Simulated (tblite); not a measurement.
# Run report: C4H4FO, geometry relaxation

The run: geometry relaxation of C4H4FO, multiplicity 2. Method and program: GFN2-xTB geometry optimisation, gas phase (tblite 0.8.0).

It belongs to a series of runs on one base structure; here: H removed from sp3 C.

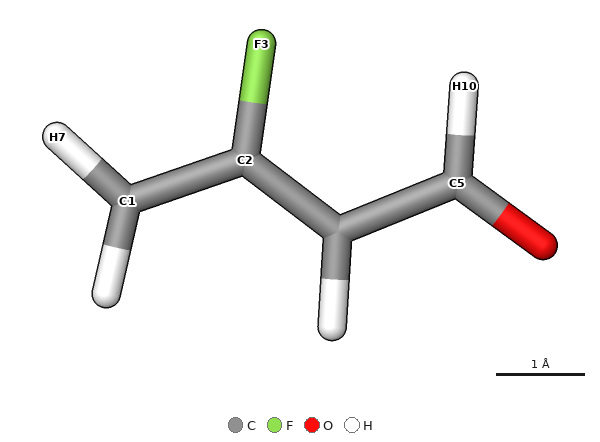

*The starting structure (stick view, seen on its broad side; atoms are numbered from 1 in the order of the input).*

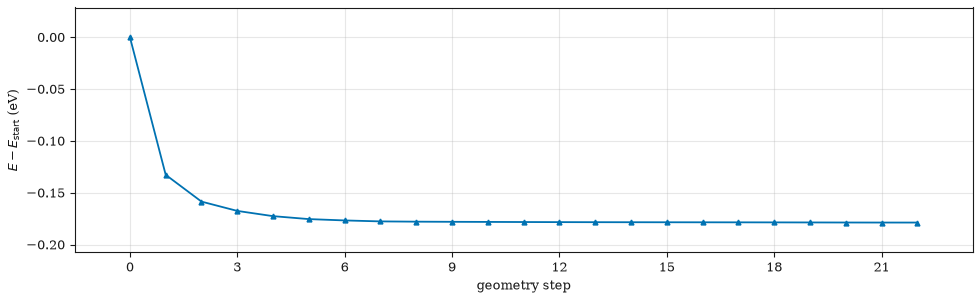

*Progress of the relaxation, step by step (steps are counted from 0).*

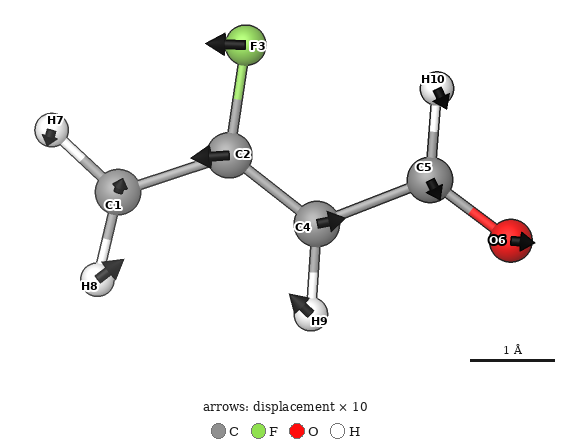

*The starting structure with the displacements as black arrows, magnified 10 times (ball-and-stick view, seen at a tilt). The two geometries are laid on each other by the best rigid fit.*

The atom that moves furthest after the best rigid fit is F3 (0.050 Å). Largest moves by element: F 0.050 Å, C 0.048 Å, H 0.041 Å, O 0.030 Å. Distances before and after: C2–C4 1.337 → 1.397 Å, C1–C2 1.418 → 1.359 Å, C4–C5 1.469 → 1.437 Å, C1–H7 1.091 → 1.075 Å. Among the angles that change: C2–C4–H9 123.9° → 118.1°, C2–C4–C5 120.6° → 123.9°, C1–C2–C4 123.5° → 126.1°. After 22 geometry steps the energy has fallen by 0.179 eV. Largest force component: 3.5 eV/Å at the start, 0.006 eV/Å at the end. (Atoms are counted from 1 in the order of the input.)

The input and output of the run follow.

Input:
```
{"job": {"kind": "relax", "xc": "GFN2-xTB", "basis": "xTB"}, "charge": 0, "multiplicity": 2}
C     -1.828800     0.069300    -0.488300
C     -0.412600     0.134800    -0.489300
F      0.184100     0.509000    -1.632600
C      0.340900    -0.159300     0.575400
C      1.806100    -0.078100     0.499900
O      2.510700    -0.344900     1.453000
H     -2.363200     0.334500    -1.401700
H     -2.390400    -0.218500     0.395400
H     -0.062400    -0.481700     1.537000
H      2.224300     0.239700    -0.471400
```

The first line tells a small driver script what to run in tblite; the rest is the geometry in Å.

Command:
```bash
OMP_NUM_THREADS=1 python <driver script> task.json out
```

Output:
```
step      E/eV     max force
  0    -524.93738    3.648
  1    -525.07011    1.053
  2    -525.09594    0.525
  3    -525.10491    0.306
  4    -525.10996    0.242
  5    -525.11280    0.155
  6    -525.11409    0.132
  7    -525.11502    0.070
  8    -525.11528    0.055
  9    -525.11542    0.039
 10    -525.11552    0.045
 11    -525.11563    0.039
 12    -525.11572    0.025
 13    -525.11578    0.024
 14    -525.11582    0.021
 15    -525.11586    0.017
 16    -525.11589    0.020
 17    -525.11593    0.018
 18    -525.11597    0.026
 19    -525.11603    0.027
 20    -525.11609    0.020
 21    -525.11613    0.015
 22    -525.11614    0.007
```

Trajectory as extended XYZ (Å, eV, eV/Å), 21 of the 23 frames kept, from step=0 to step=22:
```
10
Properties=species:S:1:pos:R:3:forces:R:3 step=0 energy=-524.93738
C    -1.8288    0.0693   -0.4883    1.2220   0.2640  -0.5130
C    -0.4126    0.1348   -0.4893   -3.4750   0.1580  -1.0990
F     0.1841    0.5090   -1.6326   -0.1410   0.0220  -0.0540
C     0.3409   -0.1593    0.5754    2.2960  -0.4430   1.6440
C     1.8061   -0.0781    0.4999   -0.5000  -0.1930   0.6220
O     2.5107   -0.3449    1.4530    0.0890   0.0930  -0.3050
H    -2.3632    0.3345   -1.4017    0.1790  -0.1580   0.4800
H    -2.3904   -0.2185    0.3954    0.3790   0.1260  -0.4040
H    -0.0624   -0.4817    1.5370   -0.0070   0.1740  -0.4960
H     2.2243    0.2397   -0.4714   -0.0420  -0.0430   0.1260
10
Properties=species:S:1:pos:R:3:forces:R:3 step=1 energy=-525.07011
C    -1.8113    0.0730   -0.4956   -0.7200   0.0540  -0.1260
C    -0.4623    0.1371   -0.5050    0.6410  -0.2310   0.7810
F     0.1821    0.5093   -1.6334   -0.3650  -0.0360   0.0930
C     0.3737   -0.1656    0.5988   -0.3980   0.2500  -0.9420
C     1.7989   -0.0809    0.5088   -0.1520   0.0970  -0.2930
O     2.5120   -0.3436    1.4487    0.6760  -0.1170   0.4550
H    -2.3606    0.3322   -1.3948    0.0630  -0.0960   0.2650
H    -2.3850   -0.2167    0.3896    0.4920   0.1700  -0.5350
H    -0.0625   -0.4792    1.5299   -0.0710  -0.0050   0.0460
H     2.2237    0.2391   -0.4696   -0.1670  -0.0870   0.2570
10
Properties=species:S:1:pos:R:3:forces:R:3 step=2 energy=-525.09594
C    -1.8182    0.0740   -0.4976   -0.0110   0.0520  -0.0500
C    -0.4587    0.1346   -0.4972    0.0030  -0.0790   0.2090
F     0.1778    0.5089   -1.6324   -0.3530  -0.0440   0.1170
C     0.3716   -0.1632    0.5898   -0.1650   0.0260  -0.1820
C     1.7967   -0.0800    0.5061    0.3460  -0.0970   0.3830
O     2.5198   -0.3448    1.4536    0.0510   0.0750  -0.2400
H    -2.3597    0.3310   -1.3913   -0.0590  -0.0250   0.0330
H    -2.3789   -0.2146    0.3830    0.2750   0.0850  -0.2770
H    -0.0633   -0.4791    1.5299    0.0170   0.0640  -0.1600
H     2.2218    0.2380   -0.4665   -0.1050  -0.0550   0.1660
10
Properties=species:S:1:pos:R:3:forces:R:3 step=3 energy=-525.10491
C    -1.8203    0.0752   -0.4993    0.1960   0.0560  -0.0730
C    -0.4586    0.1325   -0.4914   -0.1890   0.0270  -0.1450
F     0.1702    0.5080   -1.6301   -0.2780  -0.0250   0.0610
C     0.3689   -0.1621    0.5843    0.1400  -0.0920   0.2560
C     1.8017   -0.0814    0.5120   -0.0560   0.0130  -0.0450
O     2.5233   -0.3439    1.4509    0.2570  -0.0290   0.1310
H    -2.3604    0.3301   -1.3894   -0.1010   0.0130  -0.0870
H    -2.3720   -0.2124    0.3760    0.0820   0.0040  -0.0310
H    -0.0633   -0.4779    1.5269    0.0060   0.0670  -0.1760
H     2.2193    0.2367   -0.4625   -0.0560  -0.0340   0.1070
10
Properties=species:S:1:pos:R:3:forces:R:3 step=4 energy=-525.10996
C    -1.8189    0.0768   -0.5014    0.0650   0.0400  -0.0660
C    -0.4614    0.1317   -0.4904   -0.0180   0.0290  -0.1100
F     0.1623    0.5072   -1.6281   -0.1710   0.0090  -0.0410
C     0.3699   -0.1628    0.5849    0.1690  -0.0570   0.1630
C     1.8026   -0.0817    0.5135    0.0220  -0.0440   0.1320
O     2.5297   -0.3441    1.4524    0.0870   0.0150  -0.0280
H    -2.3620    0.3297   -1.3894   -0.0900   0.0240  -0.1110
H    -2.3672   -0.2112    0.3717   -0.0040  -0.0280   0.0720
H    -0.0633   -0.4763    1.5230   -0.0410   0.0220  -0.0450
H     2.2172    0.2355   -0.4589   -0.0180  -0.0080   0.0340
10
Properties=species:S:1:pos:R:3:forces:R:3 step=6 energy=-525.11409
C    -1.8177    0.0794   -0.5053   -0.0680  -0.0050   0.0140
C    -0.4617    0.1312   -0.4903    0.0630   0.0050   0.0030
F     0.1489    0.5075   -1.6301   -0.0020   0.0390  -0.1260
C     0.3750   -0.1646    0.5877   -0.0100   0.0000  -0.0270
C     1.8056   -0.0838    0.5200    0.0560  -0.0170   0.0330
O     2.5400   -0.3439    1.4534    0.0510   0.0000   0.0180
H    -2.3670    0.3303   -1.3937   -0.0050   0.0060  -0.0250
H    -2.3624   -0.2111    0.3703   -0.0250  -0.0180   0.0460
H    -0.0660   -0.4746    1.5195   -0.0680  -0.0160   0.0630
H     2.2144    0.2340   -0.4540    0.0080   0.0040   0.0000
10
Properties=species:S:1:pos:R:3:forces:R:3 step=7 energy=-525.11502
C    -1.8185    0.0801   -0.5060   -0.0230  -0.0110   0.0250
C    -0.4605    0.1314   -0.4906    0.0030   0.0070  -0.0090
F     0.1447    0.5087   -1.6342    0.0140   0.0210  -0.0650
C     0.3763   -0.1653    0.5885   -0.0370   0.0080  -0.0470
C     1.8080   -0.0848    0.5227    0.0250  -0.0090   0.0070
O     2.5446   -0.3438    1.4543    0.0290  -0.0010   0.0170
H    -2.3688    0.3308   -1.3960    0.0320  -0.0080   0.0330
H    -2.3619   -0.2116    0.3714   -0.0140  -0.0040   0.0080
H    -0.0687   -0.4745    1.5200   -0.0470  -0.0070   0.0310
H     2.2138    0.2337   -0.4525    0.0180   0.0030   0.0000
10
Properties=species:S:1:pos:R:3:forces:R:3 step=8 energy=-525.11528
C    -1.8188    0.0801   -0.5057   -0.0100  -0.0100   0.0230
C    -0.4604    0.1316   -0.4912    0.0010   0.0110  -0.0250
F     0.1439    0.5095   -1.6366    0.0010   0.0060  -0.0200
C     0.3763   -0.1655    0.5882   -0.0230   0.0000  -0.0190
C     1.8090   -0.0852    0.5236    0.0030  -0.0060   0.0010
O     2.5463   -0.3438    1.4548    0.0100   0.0010   0.0060
H    -2.3689    0.3308   -1.3963    0.0330  -0.0110   0.0430
H    -2.3622   -0.2119    0.3721   -0.0050   0.0010  -0.0060
H    -0.0702   -0.4746    1.5206   -0.0280   0.0060  -0.0100
H     2.2140    0.2337   -0.4522    0.0180   0.0000   0.0070
10
Properties=species:S:1:pos:R:3:forces:R:3 step=9 energy=-525.11542
C    -1.8191    0.0799   -0.5051    0.0210  -0.0050   0.0150
C    -0.4603    0.1320   -0.4920   -0.0060   0.0060  -0.0150
F     0.1436    0.5099   -1.6381   -0.0100   0.0000   0.0010
C     0.3758   -0.1656    0.5879   -0.0010  -0.0020  -0.0080
C     1.8095   -0.0856    0.5240   -0.0120  -0.0040  -0.0010
O     2.5471   -0.3438    1.4551   -0.0050   0.0020  -0.0020
H    -2.3683    0.3306   -1.3956    0.0190  -0.0070   0.0300
H    -2.3626   -0.2121    0.3725   -0.0040   0.0000  -0.0020
H    -0.0715   -0.4745    1.5208   -0.0180   0.0130  -0.0320
H     2.2145    0.2337   -0.4519    0.0150  -0.0020   0.0130
10
Properties=species:S:1:pos:R:3:forces:R:3 step=10 energy=-525.11552
C    -1.8189    0.0797   -0.5044    0.0220  -0.0030   0.0110
C    -0.4602    0.1323   -0.4927    0.0050   0.0020  -0.0060
F     0.1432    0.5103   -1.6392   -0.0150  -0.0030   0.0100
C     0.3755   -0.1657    0.5873    0.0150  -0.0030   0.0030
C     1.8097   -0.0858    0.5243   -0.0130  -0.0010  -0.0030
O     2.5476   -0.3437    1.4553   -0.0160   0.0010  -0.0040
H    -2.3675    0.3304   -1.3946    0.0040  -0.0030   0.0130
H    -2.3629   -0.2122    0.3727    0.0000  -0.0020   0.0040
H    -0.0728   -0.4742    1.5203   -0.0120   0.0150  -0.0410
H     2.2151    0.2337   -0.4515    0.0100  -0.0030   0.0140
10
Properties=species:S:1:pos:R:3:forces:R:3 step=11 energy=-525.11563
C    -1.8184    0.0793   -0.5035    0.0190   0.0000   0.0030
C    -0.4600    0.1327   -0.4935    0.0090  -0.0040   0.0080
F     0.1424    0.5106   -1.6402   -0.0130  -0.0020   0.0090
C     0.3755   -0.1658    0.5866    0.0250  -0.0010   0.0020
C     1.8096   -0.0862    0.5246   -0.0070   0.0020  -0.0050
O     2.5479   -0.3436    1.4555   -0.0230  -0.0010   0.0000
H    -2.3666    0.3300   -1.3932   -0.0100   0.0010  -0.0040
H    -2.3632   -0.2124    0.3730    0.0030  -0.0050   0.0130
H    -0.0744   -0.4736    1.5189   -0.0090   0.0130  -0.0360
H     2.2160    0.2336   -0.4507    0.0060  -0.0030   0.0080
10
Properties=species:S:1:pos:R:3:forces:R:3 step=12 energy=-525.11572
C    -1.8177    0.0791   -0.5025    0.0030   0.0010   0.0000
C    -0.4595    0.1329   -0.4940    0.0100  -0.0070   0.0120
F     0.1415    0.5109   -1.6411   -0.0070   0.0000   0.0050
C     0.3758   -0.1659    0.5859    0.0210   0.0010  -0.0010
C     1.8096   -0.0865    0.5248    0.0040   0.0040  -0.0040
O     2.5478   -0.3436    1.4557   -0.0230  -0.0050   0.0090
H    -2.3660    0.3298   -1.3920   -0.0160   0.0040  -0.0120
H    -2.3633   -0.2126    0.3734    0.0090  -0.0050   0.0150
H    -0.0761   -0.4729    1.5171   -0.0060   0.0080  -0.0220
H     2.2169    0.2335   -0.4499    0.0030  -0.0010  -0.0010
10
Properties=species:S:1:pos:R:3:forces:R:3 step=13 energy=-525.11578
C    -1.8172    0.0789   -0.5019   -0.0080   0.0020  -0.0030
C    -0.4591    0.1330   -0.4941    0.0020  -0.0060   0.0070
F     0.1406    0.5111   -1.6416    0.0000   0.0010  -0.0010
C     0.3763   -0.1659    0.5854    0.0090   0.0040  -0.0070
C     1.8097   -0.0866    0.5248    0.0120   0.0040  -0.0020
O     2.5474   -0.3437    1.4561   -0.0160  -0.0070   0.0160
H    -2.3658    0.3296   -1.3913   -0.0140   0.0030  -0.0090
H    -2.3631   -0.2129    0.3739    0.0140  -0.0040   0.0130
H    -0.0774   -0.4722    1.5155   -0.0040   0.0020  -0.0060
H     2.2175    0.2333   -0.4493    0.0050   0.0010  -0.0090
10
Properties=species:S:1:pos:R:3:forces:R:3 step=14 energy=-525.11582
C    -1.8170    0.0788   -0.5016   -0.0130   0.0010  -0.0030
C    -0.4588    0.1329   -0.4941   -0.0050  -0.0020  -0.0030
F     0.1401    0.5112   -1.6419    0.0040   0.0020  -0.0040
C     0.3768   -0.1659    0.5849   -0.0030   0.0050  -0.0090
C     1.8099   -0.0866    0.5248    0.0120   0.0020   0.0010
O     2.5468   -0.3439    1.4567   -0.0080  -0.0070   0.0180
H    -2.3660    0.3295   -1.3910   -0.0100   0.0010  -0.0020
H    -2.3627   -0.2131    0.3745    0.0160  -0.0030   0.0080
H    -0.0783   -0.4717    1.5142    0.0000  -0.0010   0.0040
H     2.2181    0.2333   -0.4491    0.0070   0.0020  -0.0100
10
Properties=species:S:1:pos:R:3:forces:R:3 step=15 energy=-525.11586
C    -1.8170    0.0788   -0.5013   -0.0110   0.0000  -0.0030
C    -0.4587    0.1328   -0.4942   -0.0100   0.0020  -0.0120
F     0.1397    0.5114   -1.6421    0.0050   0.0020  -0.0060
C     0.3773   -0.1657    0.5844   -0.0120   0.0050  -0.0090
C     1.8103   -0.0865    0.5248    0.0060   0.0000   0.0040
O     2.5461   -0.3442    1.4575   -0.0020  -0.0050   0.0130
H    -2.3664    0.3295   -1.3908   -0.0060  -0.0010   0.0060
H    -2.3621   -0.2134    0.3752    0.0160  -0.0010   0.0040
H    -0.0791   -0.4713    1.5131    0.0050  -0.0030   0.0090
H     2.2187    0.2333   -0.4491    0.0090   0.0010  -0.0050
10
Properties=species:S:1:pos:R:3:forces:R:3 step=16 energy=-525.11589
C    -1.8172    0.0787   -0.5012   -0.0050   0.0000  -0.0030
C    -0.4588    0.1327   -0.4946   -0.0100   0.0050  -0.0160
F     0.1395    0.5115   -1.6425    0.0040   0.0020  -0.0070
C     0.3776   -0.1656    0.5838   -0.0150   0.0040  -0.0050
C     1.8108   -0.0864    0.5249   -0.0030  -0.0020   0.0040
O     2.5452   -0.3445    1.4585    0.0010  -0.0010   0.0050
H    -2.3669    0.3295   -1.3905   -0.0060  -0.0020   0.0100
H    -2.3611   -0.2137    0.3761    0.0140   0.0000   0.0000
H    -0.0797   -0.4709    1.5122    0.0100  -0.0030   0.0080
H     2.2195    0.2333   -0.4492    0.0100  -0.0020   0.0050
10
Properties=species:S:1:pos:R:3:forces:R:3 step=18 energy=-525.11597
C    -1.8177    0.0786   -0.5010    0.0110  -0.0010  -0.0030
C    -0.4593    0.1329   -0.4962    0.0040   0.0070  -0.0090
F     0.1390    0.5121   -1.6440   -0.0020   0.0010  -0.0090
C     0.3775   -0.1649    0.5821   -0.0040   0.0010   0.0030
C     1.8114   -0.0864    0.5253   -0.0190  -0.0020   0.0010
O     2.5433   -0.3454    1.4608   -0.0030   0.0040  -0.0130
H    -2.3686    0.3293   -1.3893   -0.0130  -0.0020   0.0070
H    -2.3584   -0.2144    0.3780    0.0040   0.0000  -0.0020
H    -0.0804   -0.4703    1.5107    0.0150  -0.0010   0.0010
H     2.2220    0.2331   -0.4488    0.0060  -0.0070   0.0240
10
Properties=species:S:1:pos:R:3:forces:R:3 step=19 energy=-525.11603
C    -1.8179    0.0785   -0.5009    0.0170   0.0000  -0.0020
C    -0.4596    0.1333   -0.4978    0.0140   0.0060   0.0000
F     0.1386    0.5126   -1.6455   -0.0040   0.0010  -0.0090
C     0.3772   -0.1644    0.5808    0.0060  -0.0010   0.0060
C     1.8114   -0.0865    0.5257   -0.0200  -0.0020  -0.0020
O     2.5419   -0.3459    1.4623   -0.0070   0.0060  -0.0160
H    -2.3703    0.3291   -1.3882   -0.0170  -0.0010   0.0030
H    -2.3560   -0.2149    0.3793   -0.0020   0.0000  -0.0020
H    -0.0805   -0.4698    1.5095    0.0140   0.0010  -0.0040
H     2.2241    0.2327   -0.4478    0.0010  -0.0080   0.0260
10
Properties=species:S:1:pos:R:3:forces:R:3 step=20 energy=-525.11609
C    -1.8179    0.0784   -0.5009    0.0160   0.0000  -0.0020
C    -0.4597    0.1338   -0.4996    0.0180   0.0040   0.0070
F     0.1381    0.5131   -1.6473   -0.0040   0.0000  -0.0070
C     0.3769   -0.1637    0.5794    0.0120  -0.0010   0.0060
C     1.8111   -0.0866    0.5261   -0.0120  -0.0010  -0.0040
O     2.5402   -0.3464    1.4638   -0.0090   0.0040  -0.0110
H    -2.3725    0.3288   -1.3867   -0.0170  -0.0010   0.0010
H    -2.3534   -0.2155    0.3808   -0.0060   0.0000  -0.0030
H    -0.0804   -0.4693    1.5082    0.0080   0.0010  -0.0050
H     2.2264    0.2322   -0.4462   -0.0050  -0.0060   0.0180
10
Properties=species:S:1:pos:R:3:forces:R:3 step=21 energy=-525.11613
C    -1.8176    0.0783   -0.5010    0.0090   0.0010  -0.0010
C    -0.4595    0.1342   -0.5006    0.0130   0.0020   0.0070
F     0.1377    0.5134   -1.6486   -0.0020   0.0000  -0.0050
C     0.3768   -0.1634    0.5785    0.0100  -0.0010   0.0030
C     1.8107   -0.0867    0.5263   -0.0020   0.0000  -0.0020
O     2.5390   -0.3466    1.4645   -0.0070   0.0010  -0.0010
H    -2.3741    0.3286   -1.3857   -0.0120  -0.0020   0.0020
H    -2.3518   -0.2158    0.3815   -0.0070   0.0010  -0.0050
H    -0.0801   -0.4690    1.5074    0.0030   0.0000  -0.0030
H     2.2278    0.2317   -0.4449   -0.0060  -0.0020   0.0040
10
Properties=species:S:1:pos:R:3:forces:R:3 step=22 energy=-525.11614
C    -1.8174    0.0783   -0.5010    0.0030   0.0010   0.0000
C    -0.4592    0.1344   -0.5007    0.0050   0.0020   0.0020
F     0.1375    0.5135   -1.6489    0.0010   0.0000  -0.0020
C     0.3769   -0.1633    0.5784    0.0040   0.0000   0.0000
C     1.8106   -0.0868    0.5263    0.0040   0.0000   0.0000
O     2.5387   -0.3466    1.4646   -0.0030  -0.0010   0.0050
H    -2.3747    0.3285   -1.3854   -0.0060  -0.0020   0.0040
H    -2.3515   -0.2159    0.3815   -0.0040   0.0010  -0.0050
H    -0.0799   -0.4690    1.5072    0.0000   0.0000   0.0000
H     2.2280    0.2315   -0.4445   -0.0050   0.0010  -0.0040
```

Results in brief:

```csv
quantity,value
outcome,converged
total energy,−525.1161 eV
hardware,"1 CPU thread, shared host"
peak memory,0.18 GiB
```

Run time: the GFN2-xTB geometry optimisation behind this (10 atoms in its input) took 0.06 s of wall time on one thread of Arm Neoverse V2. The machine was shared with other jobs, which can slow a run.
